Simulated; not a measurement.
**C6H12 (4-methyl-1-pentene): levels of theory compared**

Aim: a comparison of 6 runs (B3LYP/6-31G*, BHLYP/6-31G*, r2SCAN/6-31G*, revPBE/6-31G*, MP2/6-31G*, CCSD(T)/6-31G*) of C6H12 (4-methyl-1-pentene). 

The results are computed with an electronic-structure code.

23 further runs of the same task are left out: 23 set aside as unsound or not needed. Runs told in other sessions of the task aren't counted.

### Step 1. The structure to begin with

C6H12 has 18 atoms, charge 0, and is taken as a singlet. SMILES: `C=CCC(C)C`. One bond was lengthened or shortened from a relaxed shape.

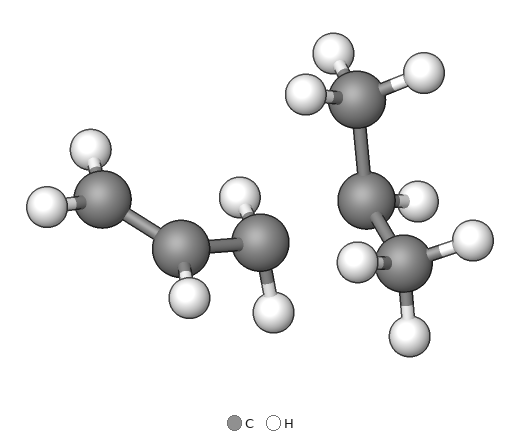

The structure, seen from a chosen angle (carbon grey, hydrogen white).

### Step 2. A single-point energy at B3LYP/6-31G(d) (spherical functions) (run 1)

The input, molecule.yaml:

```yaml
crystal:
  periodic: [false, false, false]
  atoms:
    - {symbol: C, position_ang: [-0.574704, -0.009641, 2.715025]}
    - {symbol: C, position_ang: [0.328156, -0.100451, 1.748345]}
    - {symbol: C, position_ang: [0.285736, -1.087171, 0.629355]}
    - {symbol: C, position_ang: [0.104050, -0.372110, -0.976910]}
    - {symbol: C, position_ang: [1.264560, 0.546320, -1.333350]}
    - {symbol: C, position_ang: [-1.228550, 0.346760, -1.120500]}
    - {symbol: H, position_ang: [-1.431584, -0.675921, 2.752145]}
    - {symbol: H, position_ang: [-0.490534, 0.727059, 3.505755]}
    - {symbol: H, position_ang: [1.170816, 0.588109, 1.758315]}
    - {symbol: H, position_ang: [1.212716, -1.674261, 0.638575]}
    - {symbol: H, position_ang: [-0.536254, -1.789671, 0.801595]}
    - {symbol: H, position_ang: [0.114000, -1.209600, -1.685410]}
    - {symbol: H, position_ang: [1.275490, 1.437960, -0.700570]}
    - {symbol: H, position_ang: [2.226990, 0.040120, -1.217930]}
    - {symbol: H, position_ang: [1.186800, 0.884930, -2.369440]}
    - {symbol: H, position_ang: [-1.295770, 1.188000, -0.425420]}
    - {symbol: H, position_ang: [-2.066780, -0.322850, -0.909900]}
    - {symbol: H, position_ang: [-1.355550, 0.736340, -2.133740]}
basis:
  gaussian:
    orbitals: 6-31G_st_-spherical.json
magnetization:
  spin_polarized: false
hamiltonian:
  xc: {name: B3LYP}
accuracy: high
output: {orbitals: {seedname: orbitals}}
```

The basis set 6-31G* is read from a file made from the Basis Set Exchange's data (not shown).

Run with:

```
$ dft run molecule.yaml --threads 1 --pin off --max-ram 3480MiB --events-out events.jsonl --progress --plain --runs-dir runs
```

Output:

```text
Warning: RAYON_NUM_THREADS=1 ignored (pool sized by the plan → 1); use --threads N
Functional definition: B3LYP
  name "B3LYP"
  parameter a0 = 0.2
  parameter ax = 0.72
  parameter ac = 0.81
  exchange = (1 - a0 - ax)*slater_x + ax*b88_x + a0*exact_x
  correlation = (1 - ac)*vwn_rpa_c + ac*lyp_c
2825 factors; integrals over basis functions are off by at most 3.2e-9 eV
mean field evaluation 1: about -6406.9169 eV, gradient 6.2e1 eV
mean field evaluation 2: about -6404.4288 eV, gradient 6.9e1 eV
mean field evaluation 4: about -6416.8194 eV, gradient 3.7e0 eV
mean field evaluation 8: about -6417.2110 eV, gradient 3.5e-1 eV
mean field evaluation 16: about -6417.2113 eV, gradient 3.3e-5 eV
mean field -6417.21134818 eV, -235.8281673034 hartree, gradient 5.8e-8 eV, S^2 0.000000; 0 other end points of the search recorded, 0 dependent functions left out
reference -6417.21139071 eV, -235.8281688665 hartree; 24, 24 occupied and 84, 84 virtual orbitals, 2825 factors
Total energy: -6417.21139071 eV, -235.8281688665 hartree
```

It took 14 s on 1 thread of Arm Neoverse V2, shared host; peak memory 0.47 GiB.

### Step 3. A single-point energy at BHLYP/6-31G(d) (spherical functions) (run 2)

The input, input.yaml:

```yaml
crystal:
  periodic: [false, false, false]
  atoms:
    - {symbol: C, position_ang: [-0.574704, -0.009641, 2.715025]}
    - {symbol: C, position_ang: [0.328156, -0.100451, 1.748345]}
    - {symbol: C, position_ang: [0.285736, -1.087171, 0.629355]}
    - {symbol: C, position_ang: [0.104050, -0.372110, -0.976910]}
    - {symbol: C, position_ang: [1.264560, 0.546320, -1.333350]}
    - {symbol: C, position_ang: [-1.228550, 0.346760, -1.120500]}
    - {symbol: H, position_ang: [-1.431584, -0.675921, 2.752145]}
    - {symbol: H, position_ang: [-0.490534, 0.727059, 3.505755]}
    - {symbol: H, position_ang: [1.170816, 0.588109, 1.758315]}
    - {symbol: H, position_ang: [1.212716, -1.674261, 0.638575]}
    - {symbol: H, position_ang: [-0.536254, -1.789671, 0.801595]}
    - {symbol: H, position_ang: [0.114000, -1.209600, -1.685410]}
    - {symbol: H, position_ang: [1.275490, 1.437960, -0.700570]}
    - {symbol: H, position_ang: [2.226990, 0.040120, -1.217930]}
    - {symbol: H, position_ang: [1.186800, 0.884930, -2.369440]}
    - {symbol: H, position_ang: [-1.295770, 1.188000, -0.425420]}
    - {symbol: H, position_ang: [-2.066780, -0.322850, -0.909900]}
    - {symbol: H, position_ang: [-1.355550, 0.736340, -2.133740]}
basis:
  gaussian: {orbitals: 6-31G_st_-spherical.json}
output: {orbitals: {seedname: orbitals}}
hamiltonian: {xc: {name: BHLYP}}
accuracy: high
```

The basis set 6-31G* is read from a file made from the Basis Set Exchange's data (not shown).

Run with:

```
$ dft run input.yaml --threads 1 --pin off --max-ram 3480MiB --events-out events.jsonl --progress --plain --runs-dir runs
```

Output:

```text
Warning: RAYON_NUM_THREADS=1 ignored (pool sized by the plan → 1); use --threads N
Functional definition: BHLYP
  name "BHLYP"
  parameter a = 0.5
  exchange = (1 - a)*b88_x + a*exact_x
  correlation = lyp_c
2825 factors; integrals over basis functions are off by at most 3.2e-9 eV
mean field evaluation 1: about -6406.4860 eV, gradient 4.6e1 eV
mean field evaluation 2: about -6408.7834 eV, gradient 3.5e1 eV
mean field evaluation 4: about -6411.8277 eV, gradient 1.9e0 eV
mean field evaluation 8: about -6412.7462 eV, gradient 3.0e-1 eV
mean field evaluation 16: about -6412.7467 eV, gradient 2.8e-5 eV
mean field -6412.74674348 eV, -235.6640961071 hartree, gradient 4.1e-8 eV, S^2 0.000000; 0 other end points of the search recorded, 0 dependent functions left out
reference -6412.74677195 eV, -235.6640971533 hartree; 24, 24 occupied and 84, 84 virtual orbitals, 2825 factors
Total energy: -6412.74677195 eV, -235.6640971533 hartree
```

It took 17 s on 1 thread of Arm Neoverse V2, shared host; peak memory 0.47 GiB.

Runs 3 to 5 aren't shown in full; the table further down has their settings and results.

### Step 4. The energy at CCSD(T)/6-31G(d) (spherical functions) (run 6)

The input, run.yaml:

```yaml
crystal:
  periodic: [false, false, false]
  atoms:
    - {symbol: C, position_ang: [-0.574704, -0.009641, 2.715025]}
    - {symbol: C, position_ang: [0.328156, -0.100451, 1.748345]}
    - {symbol: C, position_ang: [0.285736, -1.087171, 0.629355]}
    - {symbol: C, position_ang: [0.104050, -0.372110, -0.976910]}
    - {symbol: C, position_ang: [1.264560, 0.546320, -1.333350]}
    - {symbol: C, position_ang: [-1.228550, 0.346760, -1.120500]}
    - {symbol: H, position_ang: [-1.431584, -0.675921, 2.752145]}
    - {symbol: H, position_ang: [-0.490534, 0.727059, 3.505755]}
    - {symbol: H, position_ang: [1.170816, 0.588109, 1.758315]}
    - {symbol: H, position_ang: [1.212716, -1.674261, 0.638575]}
    - {symbol: H, position_ang: [-0.536254, -1.789671, 0.801595]}
    - {symbol: H, position_ang: [0.114000, -1.209600, -1.685410]}
    - {symbol: H, position_ang: [1.275490, 1.437960, -0.700570]}
    - {symbol: H, position_ang: [2.226990, 0.040120, -1.217930]}
    - {symbol: H, position_ang: [1.186800, 0.884930, -2.369440]}
    - {symbol: H, position_ang: [-1.295770, 1.188000, -0.425420]}
    - {symbol: H, position_ang: [-2.066780, -0.322850, -0.909900]}
    - {symbol: H, position_ang: [-1.355550, 0.736340, -2.133740]}
basis:
  gaussian:
    orbitals: 6-31G_st_-spherical.json
correlation:
  method: ccsd_t
  frozen_orbitals: {C: 1, H: 0}
accuracy: high
scf:
  omitted_lower_state_checks: [cluster_reference, increment]
```

The basis set 6-31G* is read from a file made from the Basis Set Exchange's data (not shown).

Run with:

```
$ dft run run.yaml --threads 1 --pin off --max-ram 3480MiB --events-out events.jsonl --progress --plain --runs-dir runs
```

Output:

```text
Warning: RAYON_NUM_THREADS=1 ignored (pool sized by the plan → 1); use --threads N
[... 11 lines left out ...]
6 core orbitals not correlated: weight in the atoms' cores, before any rotation towards them, 1.000 or more for the frozen orbitals, at most 0.000 for the correlated occupied ones
[... 24 lines left out ...]
Total energy: -6395.46940794 eV, -235.0291657371 hartree
Checks for a lower state left out: cluster_reference, increment
```

Run time: 84 s. Hardware: 1 thread of Arm Neoverse V2, shared host; peak memory 1.1 GiB.

### Step 5. The series

| run | level | frozen core orbitals | energy (Eh) | HOMO energy (eV) | LUMO energy (eV) | HOMO–LUMO gap (eV) | wall time |
| --- | --- | --- | --- | --- | --- | --- | --- |
| 1 | B3LYP/6-31G* (spherical functions) | – | -235.828169 | -6.63 | 0.61 | 7.24 | 14 s |
| 2 | BHLYP/6-31G* (spherical functions) | – | -235.664097 | -7.87 | 2.01 | 9.88 | 17 s |
| 3 | r2SCAN/6-31G* (spherical functions) | – | -235.659716 | -5.99 | -0.08 | 5.90 | 22 s |
| 4 | revPBE/6-31G* (spherical functions) | – | -235.744965 | -5.68 | -0.16 | 5.52 | 13 s |
| 5 | MP2/6-31G* (spherical functions) | 6 | -234.928048 | – | – | – | 7.2 s |
| 6 | CCSD(T)/6-31G* (spherical functions) | 6 | -235.029166 | – | – | – | 84 s |

### Step 6. What came out

```
                                          quantity          value
                               run 6: total energy  -235.02917 Eh
run 6: correlation energy (6 core orbitals frozen)     -875.6 mEh
                             run 6: (T) correction     -27.22 mEh
                              run 6: T1 diagnostic          0.009
```

What this shows: Over runs 1, 2, 3, 4 the HOMO–LUMO gap runs from 5.52 eV (revPBE/6-31G*) to 9.88 eV (BHLYP/6-31G*). Totals of different functionals can't be ranked against each other. All runs together took 2.6 min, the longest 84 s.
